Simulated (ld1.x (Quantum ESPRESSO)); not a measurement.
# Cu: generating and testing a PAW potential

Do these settings give a usable potential? It is generated, then checked for transferability, scattering, ghosts and hardness.

The numbers are computed with ld1.x (Quantum ESPRESSO) 7.5 (LDA (PZ), scalar-relativistic, spin-unpolarised reference atom).

1 further run of the same task is left out (it didn't finish).

## (1) The atom and the settings

Typed settings, in words:

```
element                 : copper (Cu, Z = 29)
type                    : PAW
frozen core             : [Ar]
valence charge          : 11
reference configuration : 3d10 4s1 4p0
partial waves           : 4s (bound): rcut 2.10, rcutus 2.45 bohr; 4s channel at 0.3 Ry: rcut 2.10, rcutus 2.45 bohr; 4p (bound, empty): rcut 2.40, rcutus 2.80 bohr; 4p channel at 4.5 Ry: rcut 2.40, rcutus 2.80 bohr; 3d (bound): rcut 1.10, rcutus 1.50 bohr; 3d channel at 1.8 Ry: rcut 1.10, rcutus 1.50 bohr
local potential         : all-electron potential smoothed inside 2.16 bohr (lloc = -1)
core correction         : not asked for
augmentation charge     : PSQ, radius 0.90 bohr
```

## (2) Generation

File Cu.in:

```
 &input
   title='Cu', zed=29., rel=1, dft='PZ', iswitch=3,
   config='[Ar] 3d10 4s1 4p0',
   nld=3, rlderiv=3.05, eminld=-2.0, emaxld=5.0, deld=0.02
 /
 &inputp
   pseudotype=3, lpaw=.true., tm=.true., lloc=-1, rcloc=2.16,
   nlcc=.false.,
   which_augfun='PSQ', rmatch_augfun=0.90,
   file_pseudopw='Cu.UPF', file_wfcaegen='ae.wfc', file_wfcncgen='nc.wfc', file_beta='beta', file_chi='chi', file_wfcusgen='us.wfc'
 /
6
4S  1  0   1.00   0.00  2.10  2.45  0.0
4S  1  0   0.00   0.30  2.10  2.45  0.0
4P  2  1   0.00   0.00  2.40  2.80  0.0
4P  2  1   0.00   4.50  2.40  2.80  0.0
3D  3  2  10.00   0.00  1.10  1.50  0.0
3D  3  2   0.00   1.80  1.10  1.50  0.0
 &test
   configts(1)='3d10 4s1 4p0'
 /
```

On the command line:

```sh
ld1.x < Cu.in > Cu.out
```

What the program wrote to Cu.out (without the banner and most projector matrices):

```text
     Program LD1 v.7.5
     --------------------------- All-electron run ----------------------------

     Cu
     scalar relativistic calculation

     atomic number is 29.00
     dft =PZ   lsd =0 sic =0 latt =0  beta=0.20 tr2=1.0E-14
     Exchange-correlation= PZ
                           (   1   1   0   0   0   0   0)
     mesh =1199 r(mesh) = 100.25372 a.u. xmin = -7.00 dx = 0.01250
     1 Ry =  13.60569312 eV, c = 137.03599908

     n l     nl                  e(Ry)          e(Ha)          e(eV)
     1 0     1S 1( 2.00)      -649.2415      -324.6208     -8833.3811
     2 0     2S 1( 2.00)       -77.9384       -38.9692     -1060.4063
     2 1     2P 1( 6.00)       -67.3571       -33.6786      -916.4405
     3 0     3S 1( 2.00)        -8.3899        -4.1950      -114.1505
     3 1     3P 1( 6.00)        -5.2942        -2.6471       -72.0319
     3 2     3D 1(10.00)        -0.3913        -0.1957        -5.3243
     4 0     4S 1( 1.00)        -0.3576        -0.1788        -4.8648
     4 1     4P 1( 0.00)        -0.0577        -0.0288        -0.7850

     final scf error:  4.2E-15 reached in  29 iterations

     Etot =   -3304.518170 Ry,   -1652.259085 Ha,  -44960.260135 eV

     Ekin =    3352.291624 Ry,    1676.145812 Ha,   45610.251097 eV
     Encl =   -7962.289539 Ry,   -3981.144769 Ha, -108332.468018 eV
     Eh   =    1435.273990 Ry,     717.636995 Ha,   19527.897457 eV
     Exc  =    -129.794245 Ry,     -64.897123 Ha,   -1765.940670 eV

     normalization and overlap integrals

     s(1S/1S) =  1.000000  <r> =   0.0522  <r2> =    0.0037  r(max) =   0.0341
     s(2S/2S) =  1.000000  <r> =   0.2357  <r2> =    0.0655  r(max) =   0.1960
     s(2P/2P) =  1.000000  <r> =   0.2066  <r2> =    0.0524  r(max) =   0.1585
     s(3S/3S) =  1.000000  <r> =   0.7133  <r2> =    0.5889  r(max) =   0.6112
     s(3P/3P) =  1.000000  <r> =   0.7502  <r2> =    0.6671  r(max) =   0.6189
     s(3D/3D) =  1.000000  <r> =   1.0470  <r2> =    1.5711  r(max) =   0.5961
     s(4S/4S) =  1.000000  <r> =   2.8937  <r2> =    9.8815  r(max) =   2.2428
     s(4P/4P) =  1.000000  <r> =   4.8595  <r2> =   29.3066  r(max) =   3.5173

     ------------------------ End of All-electron run ------------------------

     --------------------- Generating PAW atomic setup --------------------

      Generating local potential from pseudized AE potential:
      Matching radius rcloc =   2.1600

      Local pseudo, rcloc= 2.133 Estimated cut-off energy=     5.38 Ry

      Computing core charge for PAW:

       r > 0.36 : true rho core
       r < 0.36 : rho core = a sin(br)/r    a=  47.08  b=   6.61

      Integrated core pseudo-charge :  10.73
      Wfc-us  4S rcutus= 2.479  Estimated cut-off energy=     7.40 Ry
      Wfc-us  4S rcutus= 2.479  Estimated cut-off energy=     8.83 Ry
      Wfc-us  4P rcutus= 2.809  Estimated cut-off energy=     9.26 Ry
      Wfc-us  4P rcutus= 2.809  Estimated cut-off energy=     9.44 Ry
      Wfc-us  3D rcutus= 1.503  Estimated cut-off energy=    51.39 Ry
      Wfc-us  3D rcutus= 1.503  Estimated cut-off energy=    92.70 Ry

     Required augmentation: PSQ   radius:    0.900000

     Q pseudized with Bessel functions
     Expected ecutrho=     472.2023 due to l1=  2   l2=  2

     Estimated PAW energy = -207.756632 Ryd

     The PAW screened D coefficients
     0.68106     0.60924     0.00000     0.00000     0.00000     0.00000
     0.60924     0.54707     0.00000     0.00000     0.00000     0.00000
     0.00000     0.00000     0.07451     0.13573     0.00000     0.00000
     0.00000     0.00000     0.13573     0.26279     0.00000     0.00000
     0.00000     0.00000     0.00000     0.00000    -2.42262    -2.47168
     0.00000     0.00000     0.00000     0.00000    -2.47168    -6.24192

     The PAW descreened D coefficients (US)
     0.33516     0.28464     0.00000     0.00000     0.00000     0.00000
     0.28464     0.24237     0.00000     0.00000     0.00000     0.00000
     0.00000     0.00000     0.07599     0.10474     0.00000     0.00000
     0.00000     0.00000     0.10474    -0.01669     0.00000     0.00000
     0.00000     0.00000     0.00000     0.00000     0.42315     3.27817
     0.00000     0.00000     0.00000     0.00000     3.27817    -6.16675

     ------------------- End of pseudopotential generation -------------------

     [... the all-electron block is printed once more ...]


     Computing logarithmic derivative in   3.04644
     Computing logarithmic derivative in   3.04644
     Computing the partial wave expansion
     R is outside the sphere for l=    0 j= 0.00
     R is outside the sphere for l=    0 j= 0.00
     R is outside the sphere for l=    1 j= 0.00
     R is outside the sphere for l=    1 j= 0.00
     R is outside the sphere for l=    2 j= 0.00
     R is outside the sphere for l=    2 j= 0.00

     ---------------------- Testing the pseudopotential ----------------------

     Cu
     scalar relativistic calculation

     atomic number is 29.00   valence charge is 11.00
     dft = SLA  PZ   NOGX NOGC   lsd =0 sic =0 latt =0  beta=0.20 tr2=1.0E-14
     mesh =1199 r(mesh) = 100.25372 xmin = -7.00 dx = 0.01250

     n l     nl             e AE (Ry)        e PS (Ry)    De AE-PS (Ry)
     3 2     3D   1(10.00)       -0.39133       -0.39138        0.00005
     1 0     4S   1( 1.00)       -0.35756       -0.35758        0.00003
     2 1     4P   1( 0.00)       -0.05769       -0.05773        0.00003

     eps = 1.1E-15  iter = 10

     Etot =   -3304.518170 Ry,   -1652.259085 Ha,  -44960.260135 eV
     Etotps =  -207.756640 Ry,    -103.878320 Ha,   -2826.673091 eV

     Ekin =     188.031747 Ry,      94.015874 Ha,    2558.302250 eV
     Encl =    -366.561588 Ry,    -183.280794 Ha,   -4987.324473 eV
     Ehrt =     100.567377 Ry,      50.283688 Ha,    1368.288869 eV
     Ecxc =    -129.794177 Ry,     -64.897088 Ha,   -1765.939737 eV

     ---------------------- End of pseudopotential test ----------------------
```

Wall time 0.96 s (1 thread, shared host). This counts the later configuration tests of the new file too.

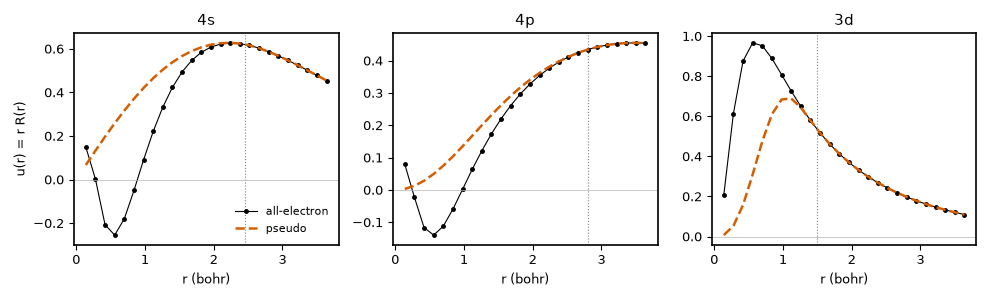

All-electron and pseudo partial waves (4s, 4p, 3d), with the matching radii dotted. The curves join 26 sampled radii, too few to resolve the innermost nodes.

## (3) Transferability test

File Cu.test.in:

```
 &input
   title='Cu', zed=29., rel=1, dft='PZ', iswitch=2,
   config='[Ar] 3d10 4s1 4p0'
 /
 &test
   file_pseudo='Cu.UPF', nconf=10,
   configts(1)='3d10 4s1 4p0',
   configts(2)='3d10 4s0 4p0',
   configts(3)='3d9 4s0 4p0',
   configts(4)='3d8 4s0 4p0',
   configts(5)='3d10 4s0 4p1',
   configts(6)='3d9 4s1 4p0',
   configts(7)='3d9 4s2 4p0',
   configts(8)='3d7 4s0 4p0',
   configts(9)='3d10 4s1 4p0', lsdts(9)=1,
   configts(10)='3d9 4s0 4p0', lsdts(10)=1
 /
```

On the command line:

```sh
ld1.x < Cu.test.in > Cu.test.out
```

Cu.test.out, the pseudopotential blocks:

```text
     ---------------------- Testing the pseudopotential ----------------------

     Cu
     scalar relativistic calculation

     atomic number is 29.00   valence charge is 11.00
     dft =SLA  PZ   NOGX NOGC   lsd =0 sic =0 latt =0  beta=0.20 tr2=1.0E-14
     mesh =1199 r(mesh) = 100.25372 xmin = -7.00 dx = 0.01250

     n l     nl             e AE (Ry)        e PS (Ry)    De AE-PS (Ry)
     3 2     3D   1(10.00)       -0.39133       -0.39138        0.00005
     1 0     4S   1( 1.00)       -0.35756       -0.35758        0.00003
     2 1     4P   1( 0.00)       -0.05769       -0.05773        0.00003

     eps = 1.3E-15  iter = 10

     Etot =   -3304.518170 Ry,   -1652.259085 Ha,  -44960.260135 eV
     Etotps =  -207.756640 Ry,    -103.878320 Ha,   -2826.673091 eV

     Ekin =     188.031747 Ry,      94.015874 Ha,    2558.302250 eV
     Encl =    -366.561588 Ry,    -183.280794 Ha,   -4987.324472 eV
     Ehrt =     100.567377 Ry,      50.283688 Ha,    1368.288869 eV
     Ecxc =    -129.794177 Ry,     -64.897088 Ha,   -1765.939737 eV

     ---------------------- End of pseudopotential test ----------------------
```

9 tests gave no usable energy difference (3d10 4s0 4p0; 3d9 4s0 4p0; 3d8 4s0 4p0; 3d10 4s0 4p1; others); the test run stopped with "negative rho".

## (4) Scattering by logarithmic derivatives

Taken from the files of the generation run. The phase is arctan(r·u′/u) with u = r·R, unwrapped, with energies in Ry. A pole is an energy at which the radial function vanishes at the test radius. The pseudo phase is shifted by a multiple of π to meet the all-electron one at the reference energy. Levels narrower than the energy grid can be missing from the poles. The last column is the largest difference on the grid between −1 and +1 Ry.

| channel | radius (bohr) | reference (Ry) | poles AE | poles PS | window around the reference with phases within 0.05 rad (Ry) | largest difference near zero (rad) |
| --- | --- | --- | --- | --- | --- | --- |
| s | 3.05 | -0.36 | 0.48 | 0.48, 4.69 | below 2.5 | 0.000 |
| p | 3.05 | -0.06 | 1.32 | 1.31 | the whole range | 0.002 |
| d | 3.05 | -0.39 | -0.34, 2.90 | -0.34, 2.90 | the whole range | 0.000 |

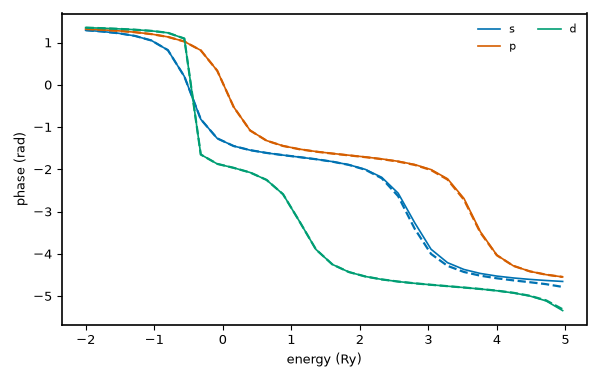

Phases by channel: all-electron solid, pseudo dashed.

## (5) Cutoff and ghost test in a Bessel basis

A separate test, outside the generator: the pseudo-atom's Hamiltonian at the reference potential is diagonalised in spherical Bessel functions j_l(qr) that vanish at 20 bohr, with q² up to the cutoff.

All-electron valence levels (Ry): 4s -0.3576, 4p -0.0577, 3d -0.3913. The lowest levels of each channel (Ry) by cutoff; the last column sums, over occupied levels, occupation times the distance from the level at 400 Ry. A positive value at high cutoff is not a bound level.

```tsv
cutoff (Ry)	s #1	p #1	d #1	f #1	Σ f·Δε (mRy)
8	-0.3575	-0.0576	0.0648	0.1137	4561.9
12	-0.3576	-0.0577	0.0570	0.1137	4483.6
21	-0.3576	-0.0577	-0.2656	0.1137	1257.5
30	-0.3576	-0.0577	-0.3602	0.1137	311.3
45	-0.3576	-0.0577	-0.3899	0.1137	14.3
50	-0.3576	-0.0577	-0.3907	0.1137	6.1
55	-0.3576	-0.0577	-0.3908	0.1137	5.8
80	-0.3576	-0.0577	-0.3912	0.1137	1.0
100	-0.3576	-0.0577	-0.3913	0.1137	0.6
400	-0.3576	-0.0577	-0.3913	0.1137	0.0
```

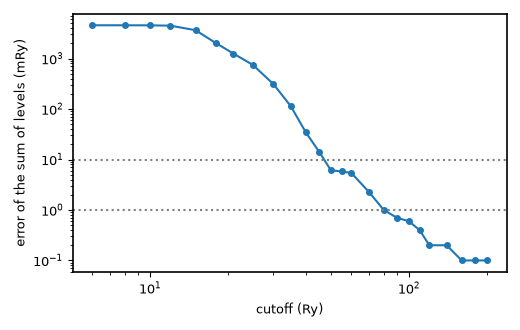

Occupation-weighted error of the valence levels against the cutoff; the dotted lines mark 10 and 1 mRy.

The sum stays within 10 mRy from 50 Ry and within 1 mRy from 80 Ry. The sum leaves out empty levels, which can need more. Ghost test: no level below the all-electron spectrum of its channel (s, p, d, f tested).

## (6) Results

| quantity | value |
| --- | --- |
| cutoffs for 10 and 1 mRy, occupied levels | 50 Ry and 80 Ry |
| bound ghosts | none found |
| configuration tests | no usable energy difference |
| largest phase difference near zero energy, channels read | 0.002 rad |
| lowest eigenvalue of the overlap (Bessel basis) | 0.233 (d) |
| density cutoff estimated by the generator | 472 Ry |

The test run broke off, so later configurations gave nothing; no test gave an energy difference. The potential is of middling hardness: the looser tolerance needs 50 Ry. The slowest occupied level is 3d: taken alone it needs 50 Ry to come within 1 mRy, against 6 Ry or less for 4s. The Bessel-basis test finds no level below the valence levels. Near zero energy the phases of the channels with partial waves agree within 0.002 rad. All of this concerns the isolated atom, not yet a solid.
